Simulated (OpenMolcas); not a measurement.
**C3H6Cl2 (SMILES CC(C)(Cl)Cl) at MP2/ANO-XS-MB (DKH2)**

Aim: the energy change on altering one bond length of C3H6Cl2 at MP2/ANO-XS-MB (DKH2), from 2 runs. 

The results are computed with OpenMolcas 26.06.

### Step 1. The molecule

C3H6Cl2 has 11 atoms, charge 0, and is taken as a singlet. SMILES: `CC(C)(Cl)Cl`. Geometry: relaxed at GFN2-xTB.

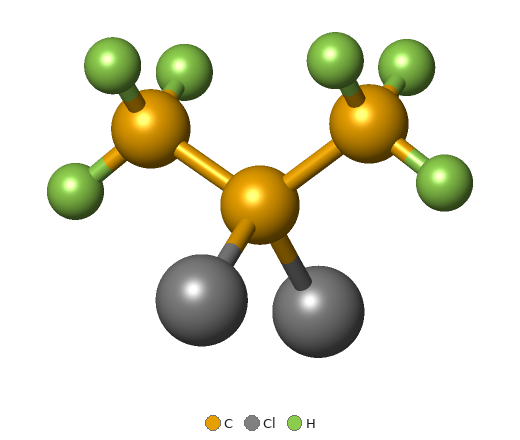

Viewed from a chosen angle; carbon amber, chlorine grey, hydrogen green.

### Step 2. The energy at MP2/ANO-XS-MB (DKH2)

input.xyz

```xyz
11

C     -1.209060    -0.037550     0.488710
C     -0.059930     0.245020    -0.457550
C      1.279140    -0.251690     0.048930
Cl    -0.406500    -0.522510    -2.040740
Cl     0.043240     2.015610    -0.735870
H     -1.024600     0.448260     1.444240
H     -1.298660    -1.110440     0.644770
H     -2.144090     0.336880     0.079060
H      1.514980     0.230930     0.995280
H      2.067070    -0.026150    -0.665360
H      1.238410    -1.328380     0.198530
```

job.inp

```
* C3H6Cl2 MP2

&GATEWAY
  Coord=input.xyz
  Basis=ANO-XS-MB
  Group=NoSym

&SEWARD
  Relativistic=R02E00

&SCF
  PrOrbitals=0

&MBPT2
  Frozen=13
```

Command:

```bash
$ export MOLCAS_MEM=1860
$ pymolcas job.inp > job.log
```

The log of the run:

```text
--- Start Module: gateway ---
[...]
--- Stop Module: gateway /rc=_RC_ALL_IS_WELL_ ---
[...]
      Basis functions           39
[...]
--- Start Module: scf ---
[...]
       Convergence after  10 Iterations
[...]
::    Total SCF energy                              -1038.4764979133
[...]
      Total spin, S                                     0.0000000000
[...]
      Total electronic charge=   58.000000
      Total            charge=   -0.000000
[...]
      Dipole Moment (debye):
      Origin of the operator (angstrom)=   -0.1092    0.4485   -0.8342
                   X=  2.5770E-01               Y= -1.0621E+00               Z=  1.9676E+00           Total=  2.2507E+00
      Quadrupole Moment (debye*angstrom):
[...]
--- Stop Module: scf /rc=_RC_ALL_IS_WELL_ ---
--- Start Module: mbpt2 ---
[...]
WARNING!
Default frozen orbitals as non valence orbitals is overwritten by user input.
Default values:  13
[...]
       Reference weight ( Cref**2 )         =        0.93061
::    Total MBPT2 energy                            -1038.6373793658
[...]
      Total MBPT2 calculations                           0.05      0.05
--- Stop Module: mbpt2 /rc=_RC_ALL_IS_WELL_ ---
[...]
```

Run time: 1.9 s. Hardware: 1 thread of Arm Neoverse V2, shared host; peak memory 0.38 GiB.

### Step 3. The distorted shape at the same level

input.xyz

```xyz
11

C     -0.274000    -0.411992     0.898373
C      0.875130    -0.129422    -0.047887
C      2.214200    -0.626132     0.458593
Cl     0.528560    -0.896952    -1.631077
Cl     0.978300     1.641168    -0.326207
H     -0.089540     0.073818     1.853903
H     -0.363600    -1.484882     1.054433
H     -2.144090     0.336880     0.079060
H      2.450040    -0.143512     1.404943
H      3.002130    -0.400592    -0.255697
H      2.173470    -1.702822     0.608193
```

job.input

```
* C3H6Cl2 MP2

&GATEWAY
 Coord=input.xyz
 Basis=ANO-XS-MB
 Group=NoSym

&SEWARD
 Relativistic=R02E00

&SCF
 PrOrbitals=0

&MBPT2
 Frozen=13
```

Command:

```bash
$ export MOLCAS_MEM=1860
$ pymolcas job.input > job.log
```

The log of the run:

```text
--- Start Module: gateway ---
[...]
--- Stop Module: gateway /rc=_RC_ALL_IS_WELL_ ---
[...]
      Basis functions           39
[...]
--- Start Module: scf ---
[...]
       Convergence after  11 Iterations
[...]
::    Total SCF energy                              -1038.3060749569
[...]
      Total spin, S                                     0.0000000000
[...]
      Total electronic charge=   58.000000
      Total            charge=   -0.000000
[...]
      Dipole Moment (debye):
      Origin of the operator (angstrom)=    0.8175    0.0774   -0.4282
                   X= -8.3533E-01               Y= -7.0174E-01               Z=  1.6393E+00           Total=  1.9692E+00
      Quadrupole Moment (debye*angstrom):
[...]
--- Stop Module: scf /rc=_RC_ALL_IS_WELL_ ---
--- Start Module: mbpt2 ---
[...]
WARNING!
Default frozen orbitals as non valence orbitals is overwritten by user input.
Default values:  13
[...]
       Reference weight ( Cref**2 )         =        0.89230
::    Total MBPT2 energy                            -1038.5028665973
[...]
      Total MBPT2 calculations                           0.05      0.06
--- Stop Module: mbpt2 /rc=_RC_ALL_IS_WELL_ ---
[...]
```

It took 2 s on 1 thread of Arm Neoverse V2, shared host; peak memory 0.38 GiB.

### Step 4. Outcome

Level: MP2/ANO-XS-MB (DKH2), 13 core orbitals frozen.

```
                                                         quantity           value
                                        first shape: total energy  -1038.63738 Eh
                  first shape: dipole moment (mean-field density)          2.25 D
                 first shape: HOMO energy (Hartree–Fock orbitals)       -12.97 eV
                 first shape: LUMO energy (Hartree–Fock orbitals)         3.83 eV
               first shape: HOMO–LUMO gap (Hartree–Fock orbitals)        16.80 eV
        first shape: correlation energy (13 core orbitals frozen)      -160.9 mEh
                                    distorted shape: total energy  -1038.50287 Eh
              distorted shape: dipole moment (mean-field density)          1.97 D
             distorted shape: HOMO energy (Hartree–Fock orbitals)       -11.31 eV
             distorted shape: LUMO energy (Hartree–Fock orbitals)        -0.20 eV
           distorted shape: HOMO–LUMO gap (Hartree–Fock orbitals)        11.11 eV
    distorted shape: correlation energy (13 core orbitals frozen)      -196.8 mEh
energy change with the C1–H8 bond stretched from 1.087 to 2.175 Å        3.660 eV
```

What this shows: With the C1–H8 bond stretched from 1.087 to 2.175 Å the energy rises by 3.66 eV (353 kJ/mol). The first shape isn't relaxed at this level, so the change isn't measured from a minimum. A restricted reference can't describe the breaking bond well at this length. The minimal basis adds a large error of its own. Mulliken charges (first shape) of the mean-field density run from -0.71 on C1 to +0.27 on H8; they depend strongly on the basis. Mulliken charges (distorted shape) of the mean-field density run from -0.71 on C3 to +0.27 on H10.
